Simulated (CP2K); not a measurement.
**SiH3SCl (SMILES S[SiH2]Cl): a chain of runs**

We compute a structure relaxation (MNDO), then vibrational wavenumbers of SiH3SCl. 

The results are computed with CP2K 2026.2.

4 further runs of the same task are left out: 2 that didn't finish, 2 set aside as unsound or not needed.

## (1) The system as given

The species is SiH3SCl (6 atoms), meant as a singlet with charge 0. As SMILES, `S[SiH2]Cl`. All atoms were displaced at random from a relaxed shape. The run starts from this shape.

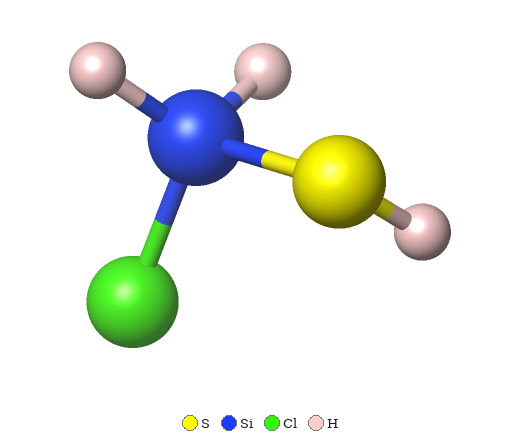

The structure, seen from a chosen angle (sulfur yellow, silicon blue, chlorine green, hydrogen pink).

## (2) A geometry optimisation at MNDO (run 1)

File job.inp:

```
&GLOBAL
   PROJECT_NAME job
   RUN_TYPE GEO_OPT
   PRINT_LEVEL LOW
&END GLOBAL
&FORCE_EVAL
   METHOD QS
   &DFT
      CHARGE 0
      MULTIPLICITY 1
      &QS
         METHOD MNDO
         EPS_DEFAULT 1.0E-10
         &SE
            &COULOMB
               CUTOFF [angstrom] 50
               RC_RANGE [angstrom] 0
            &END COULOMB
            &EXCHANGE
               CUTOFF [angstrom] 50
               RC_RANGE [angstrom] 0
            &END EXCHANGE
         &END SE
      &END QS
      &POISSON
         PERIODIC NONE
         POISSON_SOLVER ANALYTIC
      &END POISSON
      &SCF
         SCF_GUESS ATOMIC
         EPS_SCF 1.0E-07
         MAX_SCF 100
         ADDED_MOS 2
         &DIAGONALIZATION
            ALGORITHM STANDARD
         &END DIAGONALIZATION
         &MIXING
            METHOD DIRECT_P_MIXING
            ALPHA 0.4
         &END MIXING
      &END SCF
      &PRINT
         &MOMENTS
            PERIODIC F
            REFERENCE COM
            MAX_MOMENT 1
         &END MOMENTS
         &MULLIKEN OFF
         &END MULLIKEN
         &HIRSHFELD OFF
         &END HIRSHFELD
      &END PRINT
   &END DFT
   &SUBSYS
      &CELL
         ABC [angstrom] 12.8 13.1 12.9
         PERIODIC NONE
      &END CELL
      &COORD
         S     -1.207406    -1.157995    -0.169205
         Si     0.527457     0.129827     0.314334
         Cl    -0.147375     1.988005     0.529056
         H     -1.446275    -0.606292    -1.343949
         H      1.373920     0.061758    -0.817808
         H      1.035493    -0.382654     1.549002
      &END COORD
      &TOPOLOGY
         &CENTER_COORDINATES
         &END CENTER_COORDINATES
      &END TOPOLOGY
   &END SUBSYS
&END FORCE_EVAL
&MOTION
   &GEO_OPT
      OPTIMIZER LBFGS
      MAX_ITER 100
      MAX_FORCE 1.0E-04
      RMS_FORCE 6.7E-05
   &END GEO_OPT
   &PRINT
      &TRAJECTORY
         &EACH
            GEO_OPT 1
         &END EACH
      &END TRAJECTORY
      &FORCES ON
         &EACH
            GEO_OPT 1
         &END EACH
      &END FORCES
      &RESTART OFF
      &END RESTART
      &RESTART_HISTORY OFF
      &END RESTART_HISTORY
   &END PRINT
&END MOTION
```

Started as:

```sh
OMP_NUM_THREADS=1 cp2k.psmp job.inp > job.out
```

The program printed:

```text
CP2K| version string:                                       CP2K version 2026.2
[...]
 GLOBAL| Method name                                                        CP2K
[...]
 GLOBAL| Run type                                                        GEO_OPT
[...]
                             - Atoms:                                          6
[...]
                             - Spherical basis functions:                     15
[...]
 Number of electrons:                                                         20
[...]
     1 P_Mix/Diag. 0.40E+00    0.0     0.80028152       -23.6896599633 -2.37E+01
[...]
  *** SCF run converged in    27 steps ***
[...]
 ENERGY| Total FORCE_EVAL ( QS ) energy [hartree]            -26.265888196119320
[...]
 OPT| Step number                                                              1
[...]
 OPT| Total energy [hartree]                                      -26.2791692640
[...]
 OPT| Step number                                                             33
[...]
 OPT| Total energy [hartree]                                      -26.2820844584
[...]
 OPT| Step number                                                             34
[...]
 OPT| Total energy [hartree]                                      -26.2820846995
[...]
 ***                    GEOMETRY OPTIMIZATION COMPLETED                      ***
[...]
    10 DIIS/Diag.  0.16E-06    0.0     0.00000008       -26.2820846995 -4.26E-14
  *** SCF run converged in    10 steps ***
  Core-core repulsion energy [eV]:                            789.24164172342705
  Core Hamiltonian energy [eV]:                             -1176.10830620622664
  Two-electron integral energy [eV]:                         -656.61046165193045
  Electronic energy [eV]:                                   -1504.41353703219193
  Total energy [eV]:                                         -715.17189530876487
  Atomic reference energy [eV]:                               713.30311260198823
  Heat of formation [kcal/mol]:                               -43.09515641146844
[...]
 SE_DIPOLE| Moment [Debye]         -1.98383114       0.86724545       0.81572823
 SE_DIPOLE| Derivative [a.u.]       0.00000000       0.00000000       0.00000000
 ENERGY| Total FORCE_EVAL ( QS ) energy [hartree]            -26.282084699505340
[...]
```

Run time: 0.82 s. Hardware: 1 thread of Arm Neoverse V2, shared host.

The path in brief:

```csv
step,energy from the first frame kept (eV),largest force (eV/Å)
1,0.0000,1.0219
3,-0.0531,0.2639
5,-0.0635,0.1823
7,-0.0722,0.2016
9,-0.0751,0.0895
11,-0.0763,0.0497
13,-0.0766,0.0246
15,-0.0768,0.0489
17,-0.0770,0.0191
19,-0.0772,0.0517
21,-0.0777,0.0425
23,-0.0783,0.0870
25,-0.0787,0.0373
27,-0.0789,0.0360
29,-0.0792,0.0559
31,-0.0793,0.0123
33,-0.0793,0.0089
35,-0.0793,0.0067
```

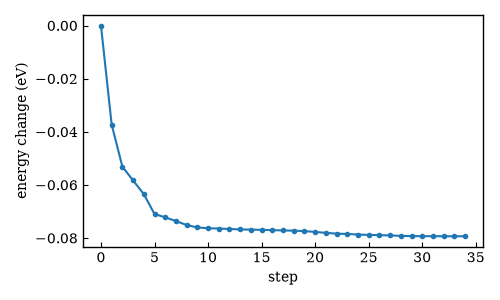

Energy along the run.

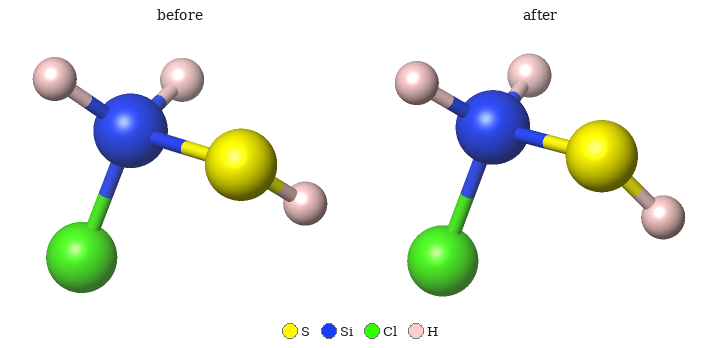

Before and after, at one scale.

After the run. Bond lengths: S1–Si2 2.053 Å, Si2–Cl3 2.104 Å, S1–H4 1.294 Å, Si2–H5 1.369 Å, Si2–H6 1.366 Å. Angles: S1–Si2–Cl3 108.8°, S1–Si2–H5 110.4°, S1–Si2–H6 108.7°, Cl3–Si2–H5 105.8°, Cl3–Si2–H6 108.5°, Si2–S1–H4 108.9°, H5–Si2–H6 114.5°.

## (3) Vibrational wavenumbers at MNDO (run 2)

File run.inp:

```
&GLOBAL
  PROJECT_NAME run
  RUN_TYPE VIBRATIONAL_ANALYSIS
  PRINT_LEVEL LOW
&END GLOBAL

&FORCE_EVAL
  METHOD QUICKSTEP
  &DFT
    CHARGE 0
    MULTIPLICITY 1
    &QS
      METHOD MNDO
      EPS_DEFAULT 1.0E-10
      &SE
        &COULOMB
          CUTOFF [angstrom] 50
          RC_RANGE [angstrom] 0
        &END COULOMB
        &EXCHANGE
          CUTOFF [angstrom] 50
          RC_RANGE [angstrom] 0
        &END EXCHANGE
      &END SE
    &END QS
    &POISSON
      PERIODIC NONE
      POISSON_SOLVER ANALYTIC
    &END POISSON
    &SCF
      SCF_GUESS ATOMIC
      EPS_SCF 1.0E-08
      MAX_SCF 100
      ADDED_MOS 2
      &DIAGONALIZATION
        ALGORITHM STANDARD
      &END DIAGONALIZATION
      &MIXING
        METHOD DIRECT_P_MIXING
        ALPHA 0.4
      &END MIXING
    &END SCF
    &PRINT
      &MOMENTS
        PERIODIC F
        REFERENCE COM
        MAX_MOMENT 1
      &END MOMENTS
      &MULLIKEN OFF
      &END MULLIKEN
      &HIRSHFELD OFF
      &END HIRSHFELD
    &END PRINT
  &END DFT
  &SUBSYS
    &CELL
      ABC [angstrom] 13.1 13.2 12.8
      PERIODIC NONE
    &END CELL
    &COORD
      S      5.400833     4.980678     6.073212
      Si     6.966951     6.181156     6.638073
      Cl     6.270913     8.157784     6.828229
      H      4.771941     5.544867     5.093719
      H      7.920161     6.215176     5.656522
      H      7.422079     5.762958     7.856515
    &END COORD
    &TOPOLOGY
      &CENTER_COORDINATES
      &END CENTER_COORDINATES
    &END TOPOLOGY
  &END SUBSYS
&END FORCE_EVAL

&VIBRATIONAL_ANALYSIS
  DX 0.01
  INTENSITIES T
  NPROC_REP 1
  &PRINT
    &PROGRAM_RUN_INFO ON
    &END PROGRAM_RUN_INFO
  &END PRINT
&END VIBRATIONAL_ANALYSIS
```

Started as:

```sh
OMP_NUM_THREADS=1 cp2k.psmp -i run.inp > run.out 2>&1
```

The program printed:

```text
CP2K| version string:                                       CP2K version 2026.2
[...]
 GLOBAL| Method name                                                        CP2K
[...]
 GLOBAL| Run type                                           VIBRATIONAL_ANALYSIS
[...]
                             - Atoms:                                          6
[...]
                             - Spherical basis functions:                     15
[...]
  Dipole moment [Debye]
    X=   -0.00225153 Y=    0.00286115 Z=    0.01507635     Total=     0.01550974
 VIB|
[...]
 VIB|Frequency (cm^-1)  9.9066093516E+01    1.6658338442E+02    5.1316872474E+02
 VIB|IR int (KM/Mole)   5.8471274660E+01    3.5965378566E+01    6.7577654501E+01
[...]
 VIB|Frequency (cm^-1)  6.9810726254E+02    8.7256484934E+02    9.1906170113E+02
 VIB|IR int (KM/Mole)   3.4727020338E+00    4.8552578957E+02    3.2223912013E+02
[...]
 VIB|Frequency (cm^-1)  2.3689531731E+03    2.3820969665E+03    3.0434417823E+03
 VIB|IR int (KM/Mole)   1.0139147105E+02    6.8490750590E+01    1.1694177202E+01
[...]
```

Run time: 1 s. Hardware: 1 thread of Arm Neoverse V2, shared host.

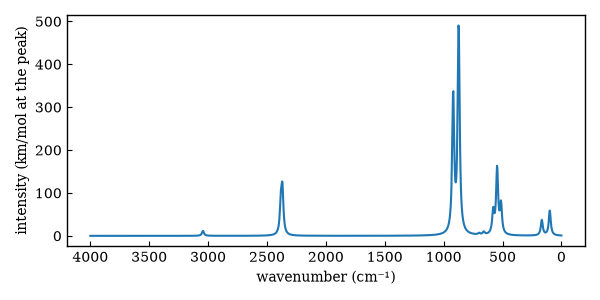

Harmonic infrared spectrum, unscaled, lines broadened by 10 cm⁻¹.

## (4) What came out

| quantity | value |
| --- | --- |
| run 1, MNDO: total energy at the end | -26.28208 Eh |
| run 1, MNDO: dipole moment | 2.31 D |
| run 1, MNDO: heat of formation | -43.1 kcal/mol |
| run 2, MNDO: lowest harmonic wavenumber | 99 cm⁻¹ |
| run 2, MNDO: highest harmonic wavenumber | 3043 cm⁻¹ |
| run 2, MNDO: zero-point energy | 76.8 kJ/mol |

The optimisation (run 1, MNDO) took 34 steps. All 12 modes (run 2, MNDO) are real, so the shape is a minimum at this level.
